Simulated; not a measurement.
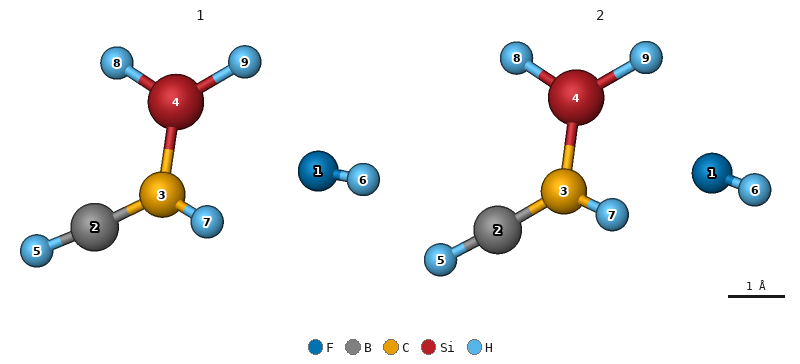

Two geometries of CH$_{5}$BFSi (charge +1), drawn at one scale. One is the start of a relaxation, the other its converged end. Style: ball-and-stick. Shown at a tilt.

These are results of RKS PBE0-D4/def2-TZVP, not measurements. Set-up: force threshold 0.005 eV/Å; at most 200 steps.

Question: Which one is relaxed?

Answer: Structure 1 is the relaxed one. The atom that moves furthest after the best rigid fit is H6 (0.24 Å). Largest moves by element: H 0.24 Å, F 0.12 Å, B 0.08 Å, Si 0.08 Å, C 0.07 Å. Among the contacts that change: C3–H7 1.113 → 1.090 Å, B2–H5 1.195 → 1.174 Å, C3–Si4 1.769 → 1.748 Å, Si4–H8 1.490 → 1.473 Å. Bond angles that change, for instance: B2–C3–Si4 120.7° → 116.8°, Si4–C3–H7 113.7° → 117.4°. The energy falls by 5.50 kJ/mol in 9 accepted moves (10 points after the start). Largest force component: 0.63 eV/Å at the start, 0.0013 eV/Å at the end. The line search rejected the trial step at point 4 of the run, counted from 0.

Time and hardware: a run of the PBE0-D4/def2-TZVP calculation behind this (9 atoms in its input) took 42 s of wall time on 2 threads of Intel Xeon Platinum 8175M. The command was `dft run in.yaml --threads 2 --pin off --events-out ev --progress --plain --max-ram 4352MiB`. The host was shared with other jobs. The program was a development build.
